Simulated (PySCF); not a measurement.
C₇H₁₅P (SMILES CCCP1CC(C)C1)

```xyz
23

C     3.7012    0.6534    0.4407
C     2.4973   -0.1697    0.8732
C     1.5123   -0.4322   -0.2601
P     0.0994   -1.5212    0.2746
C    -1.1267   -1.1524   -1.1067
C    -1.6107    0.1287   -0.3966
C    -3.0889    0.4542   -0.4909
C    -1.0587   -0.2233    0.9996
H     4.2645    0.1448   -0.3580
H     3.3938    1.6375    0.0516
H     4.3935    0.8281    1.2785
H     2.8336   -1.1340    1.2920
H     1.9759    0.3476    1.6981
H     1.1486    0.5205   -0.6825
H     2.0200   -0.9684   -1.0816
H    -1.9031   -1.9351   -1.1212
H    -0.7283   -1.0425   -2.1269
H    -1.0372    0.9831   -0.7929
H    -3.3378    1.3538    0.0946
H    -3.6995   -0.3779   -0.1036
H    -3.3929    0.6362   -1.5342
H    -1.8144   -0.7245    1.6271
H    -0.6134    0.5942    1.5874
```

Geometry: PBE0-D3(BJ)/def2-SVP.

Computed with PySCF, PBE0/pcSseg-1, SCF density, gas phase, non-relativistic.

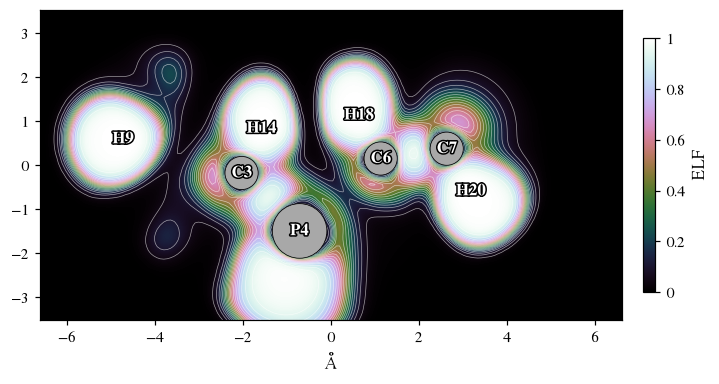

Figure 1. ELF on the plane of atoms P4, C3 and H14. Grey discs cover the atomic cores.

> What do the fields say about this system?

The section cuts through C, P and H sites. C–C (1.52 Å): the ELF peaks at about 0.95 between the atoms, as expected for a covalent bond. C–P (1.86 Å): the ELF peaks at about 0.95 between the atoms, as expected for a covalent bond. C–H (1.10 Å): the ELF climbs to about 1 towards the hydrogen, as it does in any bond to H; an ordinary covalent bond to hydrogen. The ELF also peaks beside P4, away from the bonds: lone-pair regions.

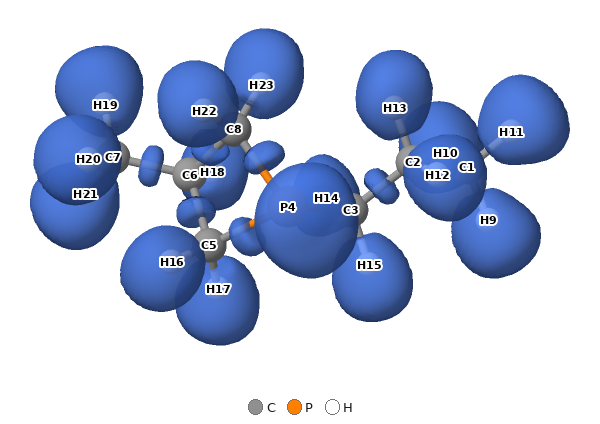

Figure 2. Isosurface of the electron localisation function at 0.85 (blue), seen across its widest extent. Only the valence region is drawn (cores and ρ < 0.01 e/Å³ removed).

> What do the ELF domains correspond to?

At this value the surface marks out five regions between bonded C–C atoms (shared pairs), three regions between bonded C–P atoms (shared pairs), 15 regions around hydrogen nuclei and one lobe on P, pointing away from the bonds (lone pairs).

The PBE0/pcSseg-1 NMR shielding run behind this (23 atoms in its input) took 49 s on one thread of Arm Neoverse V1, with a peak memory of 1 GiB. The host was shared with other jobs, which can slow a run.
